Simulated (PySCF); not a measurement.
Run report: C$_{5}$HO$_{5}$SW (charge −1), geometry relaxation

The run: geometry relaxation of C$_{5}$HO$_{5}$SW, charge −1, SMILES [O+]#[C-]->[W-]([SH])(<-[C-]#[O+])(<-[C-]#[O+])(<-[C-]#[O+])<-[C-]#[O+]. Method and program: PBE0-D3(BJ)/def2-SVP geometry optimisation, gas phase (PySCF 2.14.0).

It belongs to a series of runs on one base structure; here: one ligand: CO to SH.

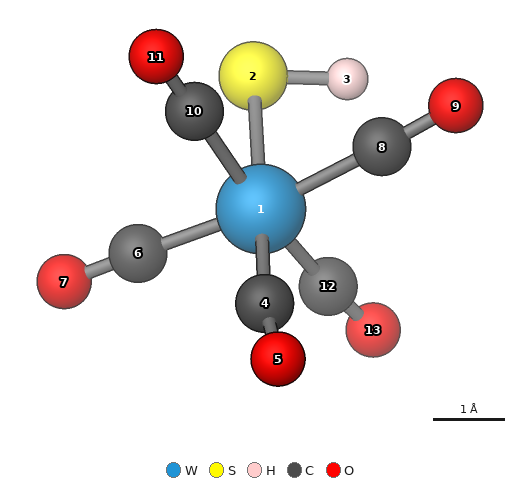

**Figure 1.** The starting structure (ball-and-stick view, seen at a tilt; atoms are numbered from 1 in the order of the input). Sticks mark near contacts.

### Results in brief

| quantity | value |
| --- | --- |
| outcome | converged |
| total energy | −1031.457459 hartree |
| point group | C1 |
| hardware | 1 CPU thread, shared host |
| wall time | 3.3 min |
| peak memory | 1.2 GiB |

### Input
```
{"job": {"xc": "PBE0", "basis": "def2-SVP", "d3": "d3bj", "grid": 1, "maxiter": 30, "shake": 0.03, "kind": "geom"}, "charge": -1, "multiplicity": 1}
W      0.143530    -0.008680    -0.102200
S      0.032510     0.030920     2.538990
H     -1.027240    -0.809820     2.623440
C      0.193750     0.077980    -2.096340
O      0.089790     0.047350    -3.275680
C      2.059110     0.099880    -0.012610
O      3.243090     0.096080     0.092430
C     -1.858430     0.070530    -0.039570
O     -3.055670     0.055280     0.133030
C      0.070340     2.049540     0.018990
O      0.049960     3.192000     0.110770
C      0.101200    -1.917550    -0.005440
O     -0.011310    -3.035620     0.036390
```

The first line tells a small driver script what to run in PySCF; the rest is the geometry in Å.

Launched with:
```bash
OMP_NUM_THREADS=1 python <driver script> task.json out
```

### The program's output
```
step   0  E = -1031.42449530  max force = 0.126644
step   1  E = -1031.45467208  max force = 0.021044
step   2  E = -1031.45701207  max force = 0.011084
step   3  E = -1031.45728267  max force = 0.001488
step   4  E = -1031.45738169  max force = 0.003108
step   5  E = -1031.45743585  max force = 0.001628
step   6  E = -1031.45745218  max force = 0.000654
step   7  E = -1031.45745868  max force = 0.000389
optimisation converged
```

### Trajectory as extended XYZ (Å, eV, eV/Å), 8 frames, from step=0 to step=7
```
13
Properties=species:S:1:pos:R:3:forces:R:3 step=0 energy=-28066.49009
W     0.1435   -0.0087   -0.1022   -1.6018   4.5263  -0.8074
S     0.0325    0.0309    2.5390   -0.1397  -0.2033  -0.2188
H    -1.0272   -0.8098    2.6234    0.0720   0.0841   0.0992
C     0.1938    0.0780   -2.0963   -0.8033  -0.8131  -2.0411
O     0.0898    0.0474   -3.2757    0.5165   0.3411   2.1340
C     2.0591    0.0999   -0.0126    6.2910  -0.7415   0.8491
O     3.2431    0.0961    0.0924   -2.9618   0.3558  -0.4350
C    -1.8584    0.0705   -0.0396   -6.5123  -0.8581   1.2456
O    -3.0557    0.0553    0.1330    5.0888   0.3635  -0.9813
C     0.0703    2.0495    0.0190    0.2214   0.4964   0.1428
O     0.0500    3.1920    0.1108   -0.0958   0.1421  -0.0091
C     0.1012   -1.9176   -0.0054    0.1674   0.2575  -0.2845
O    -0.0113   -3.0356    0.0364   -0.2424  -3.9509   0.3065
13
Properties=species:S:1:pos:R:3:forces:R:3 step=1 energy=-28067.31124
W     0.1204    0.0328   -0.1236   -0.1410   0.5877   0.1730
S     0.0445    0.0970    2.5074   -0.0422  -0.0946  -0.0696
H    -1.0133   -0.7329    2.6484    0.0006   0.0094   0.0666
C     0.1307    0.0548   -2.1137   -0.2083  -0.1741   0.1824
O     0.0614    0.0370   -3.2767    0.1537   0.0939  -0.0294
C     2.1853    0.0707    0.0225    0.6723  -0.1405   0.0305
O     3.3428    0.0824    0.1227   -1.0821   0.0466  -0.1058
C    -1.9583    0.0659   -0.0527   -0.2056  -0.2582   0.2388
O    -3.1101    0.0765    0.0733    0.7694   0.0691  -0.2015
C     0.0575    2.1253    0.0589    0.1940  -0.8526  -0.2562
O     0.0283    3.2659    0.1800   -0.0606   0.1568   0.0632
C     0.1069   -2.0405   -0.0402   -0.1467   0.7378  -0.1536
O     0.0346   -3.1871    0.0159    0.0965  -0.1813   0.0617
13
Properties=species:S:1:pos:R:3:forces:R:3 step=2 energy=-28067.37492
W     0.1068    0.0507   -0.1086    0.1657  -0.0541   0.1196
S     0.0060    0.0370    2.5206    0.0259  -0.0068  -0.0277
H    -1.0537   -0.7906    2.6566   -0.0035  -0.0074   0.0175
C     0.1276    0.0857   -2.0880   -0.0887  -0.0871   0.0602
O     0.0985    0.0977   -3.2514    0.0636   0.0328  -0.1731
C     2.1656    0.0845    0.0017   -0.2879  -0.0290   0.0338
O     3.3132    0.1095    0.0762    0.1720   0.0032  -0.0180
C    -1.9420    0.0445   -0.0259    0.5406   0.0289   0.0271
O    -3.0839    0.0520    0.0812   -0.5700  -0.0149  -0.0125
C     0.0915    2.0989    0.0051   -0.0030  -0.2973   0.0229
O     0.0765    3.2436    0.0986   -0.0015   0.3356  -0.0092
C     0.0888   -2.0079   -0.0104   -0.0914  -0.1102  -0.0400
O     0.0357   -3.1575    0.0664    0.0781   0.2063  -0.0005
13
Properties=species:S:1:pos:R:3:forces:R:3 step=3 energy=-28067.38228
W     0.1016    0.0540   -0.1059   -0.0317  -0.0618   0.0216
S     0.0300    0.0357    2.5224    0.0159  -0.0008  -0.0139
H    -1.0270   -0.7926    2.6775    0.0013  -0.0027   0.0003
C     0.1193    0.0828   -2.0920   -0.0062  -0.0163  -0.0076
O     0.1032    0.0987   -3.2571    0.0290   0.0007   0.0374
C     2.1535    0.0691    0.0156   -0.0745   0.0366  -0.0328
O     3.3021    0.0846    0.0907    0.0765  -0.0169   0.0061
C    -1.9478    0.0517   -0.0336   -0.0144   0.0280   0.0457
O    -3.0964    0.0592    0.0545   -0.0083  -0.0181  -0.0376
C     0.0815    2.1021    0.0056    0.0311   0.0086   0.0240
O     0.0636    3.2498    0.0918   -0.0061   0.0509  -0.0211
C     0.0909   -1.9991   -0.0123   -0.0590  -0.0663  -0.0208
O     0.0561   -3.1481    0.0650    0.0463   0.0580  -0.0013
13
Properties=species:S:1:pos:R:3:forces:R:3 step=4 energy=-28067.38498
W     0.0933    0.0547   -0.0987   -0.0428   0.0235   0.0106
S     0.0326    0.0315    2.5267    0.0109   0.0016   0.0056
H    -1.0221   -0.7987    2.6880    0.0033  -0.0009  -0.0039
C     0.1223    0.0805   -2.0841   -0.0048   0.0153  -0.0218
O     0.1247    0.0975   -3.2493    0.0124  -0.0127   0.0365
C     2.1437    0.0734    0.0097    0.0354  -0.0045  -0.0036
O     3.2937    0.0872    0.0760   -0.0095  -0.0045  -0.0057
C    -1.9575    0.0491   -0.0312   -0.1598   0.0268   0.0156
O    -3.1086    0.0503    0.0409    0.1454  -0.0106  -0.0248
C     0.0878    2.1077    0.0076   -0.0109   0.0930   0.0217
O     0.0767    3.2574    0.0837    0.0083  -0.1030  -0.0240
C     0.0821   -1.9970   -0.0114   -0.0047   0.0102  -0.0003
O     0.0620   -3.1457    0.0643    0.0169  -0.0342  -0.0059
13
Properties=species:S:1:pos:R:3:forces:R:3 step=5 energy=-28067.38645
W     0.0848    0.0583   -0.0910   -0.0485   0.0193   0.0092
S     0.0426    0.0287    2.5334    0.0035   0.0057   0.0125
H    -1.0086   -0.8048    2.7010    0.0019  -0.0016  -0.0052
C     0.1231    0.0830   -2.0752    0.0032   0.0209  -0.0026
O     0.1421    0.0989   -3.2400   -0.0030  -0.0137  -0.0016
C     2.1355    0.0635    0.0088    0.0630   0.0193   0.0077
O     3.2862    0.0670    0.0673   -0.0407  -0.0072  -0.0090
C    -1.9678    0.0576   -0.0333   -0.0464  -0.0027  -0.0115
O    -3.1190    0.0566    0.0209    0.0450   0.0014  -0.0024
C     0.0787    2.1123    0.0069    0.0117   0.0683   0.0140
O     0.0683    3.2627    0.0698    0.0030  -0.0837  -0.0134
C     0.0830   -1.9935   -0.0090    0.0098   0.0259   0.0122
O     0.0818   -3.1424    0.0627   -0.0025  -0.0518  -0.0100
13
Properties=species:S:1:pos:R:3:forces:R:3 step=6 energy=-28067.38689
W     0.0795    0.0593   -0.0870   -0.0131   0.0044   0.0073
S     0.0483    0.0307    2.5383   -0.0051   0.0021   0.0004
H    -1.0002   -0.8056    2.7088    0.0013  -0.0018  -0.0025
C     0.1205    0.0830   -2.0716    0.0052   0.0077   0.0120
O     0.1443    0.0953   -3.2364   -0.0064  -0.0055  -0.0019
C     2.1311    0.0681    0.0119    0.0237  -0.0093  -0.0013
O     3.2818    0.0712    0.0671   -0.0164   0.0026  -0.0041
C    -1.9739    0.0562   -0.0381    0.0336  -0.0030  -0.0096
O    -3.1249    0.0526    0.0067   -0.0234   0.0049   0.0021
C     0.0829    2.1122    0.0089   -0.0177   0.0081  -0.0050
O     0.0786    3.2623    0.0657    0.0094  -0.0042   0.0000
C     0.0794   -1.9939   -0.0092    0.0153   0.0118   0.0112
O     0.0833   -3.1434    0.0570   -0.0064  -0.0178  -0.0088
13
Properties=species:S:1:pos:R:3:forces:R:3 step=7 energy=-28067.38707
W     0.0792    0.0599   -0.0847    0.0091  -0.0013   0.0072
S     0.0446    0.0309    2.5406   -0.0044   0.0016  -0.0017
H    -1.0025   -0.8076    2.7079    0.0013  -0.0015  -0.0001
C     0.1215    0.0835   -2.0687   -0.0043  -0.0044   0.0044
O     0.1450    0.0939   -3.2335   -0.0029   0.0003  -0.0046
C     2.1317    0.0672    0.0103   -0.0069  -0.0016   0.0089
O     3.2822    0.0693    0.0620    0.0054   0.0011  -0.0059
C    -1.9737    0.0576   -0.0376    0.0122  -0.0042  -0.0045
O    -3.1249    0.0552    0.0059   -0.0095   0.0038  -0.0006
C     0.0813    2.1130    0.0085   -0.0074  -0.0200  -0.0025
O     0.0783    3.2630    0.0629    0.0049   0.0198   0.0008
C     0.0817   -1.9940   -0.0074    0.0058  -0.0003   0.0040
O     0.0863   -3.1439    0.0558   -0.0033   0.0067  -0.0054
```

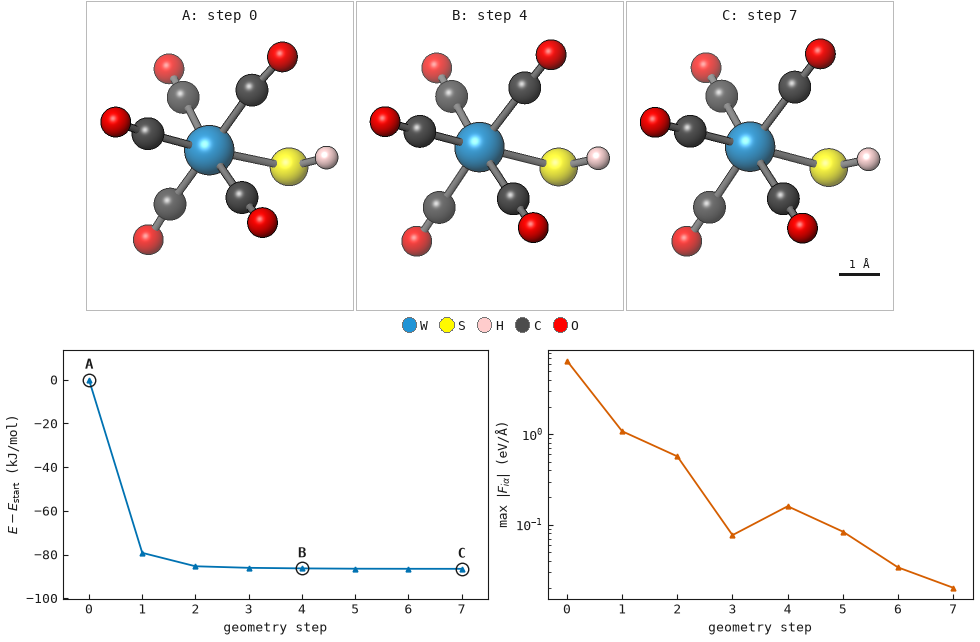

**Figure 2.** Frames of the relaxation (ball-and-stick view, seen at a tilt) above the curves, on which the letters mark them (steps are counted from 0).

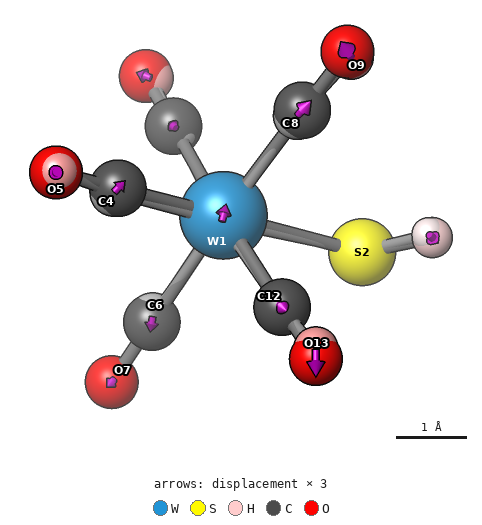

**Figure 3.** Start (faint) and end (solid) with the displacements as pink arrows, magnified 3 times (ball-and-stick view, seen at a tilt). The two geometries are laid on each other by the best rigid fit. The largest move after the best rigid fit is that of O13, 0.14 Å. Largest moves by element: O 0.14 Å, C 0.12 Å, W 0.10 Å, H 0.09 Å, S 0.02 Å. Among the contacts that change: W1–C12 1.912 → 2.055 Å, W1–C6 1.921 → 2.055 Å, C8–O9 1.210 → 1.152 Å, W1–C8 2.005 → 2.053 Å. Among the angles that change: W1–C4–O5 172.4° → 179.8°, W1–C8–O9 172.9° → 179.1°, C8–W1–C10 85.6° → 90.1°. After 7 geometry steps the energy has fallen by 86.5 kJ/mol. The largest force component goes from 6.5 to 0.02 eV/Å. (Atoms are counted from 1 in the order of the input.)

Hardware: one thread of Arm Neoverse V2. The machine was shared with other jobs.
